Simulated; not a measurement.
For I²⁺ in [Kr] 4d10 5s2 5p3, the spin moment of the 5p shell is fixed at a series of values. All numbers are computed, not measured: scalar-relativistic Kohn-Sham, PBE, spin-polarised, spherical densities, finite nucleus (the in-house radial solver). Wanted, and plotted below: the energy and the exchange splitting.

The energy falls with the moment, to −1.94 eV at M = 3 μB, the largest moment run, in line with Hund's first rule (at fractional spins the functional's fractional-spin error adds to the fall). A fit E = −I M²/4 gives an exchange integral I of about 0.86 eV, and the exchange splitting grows nearly in proportion to M, to 2.60 eV (0.87 eV per μB).

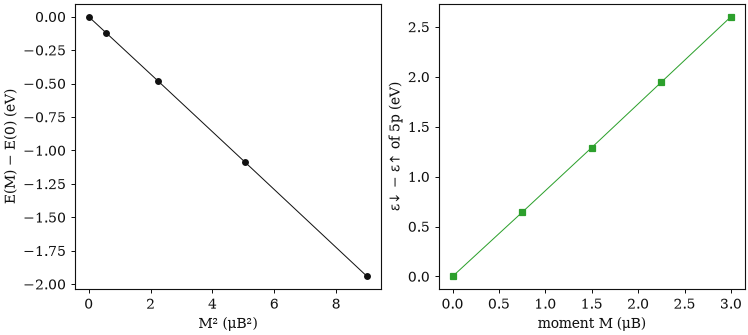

Timing: 5 timed runs behind this took 0.22 to 0.23 s of wall time each (median 0.22 s), on one thread (processor not recorded).
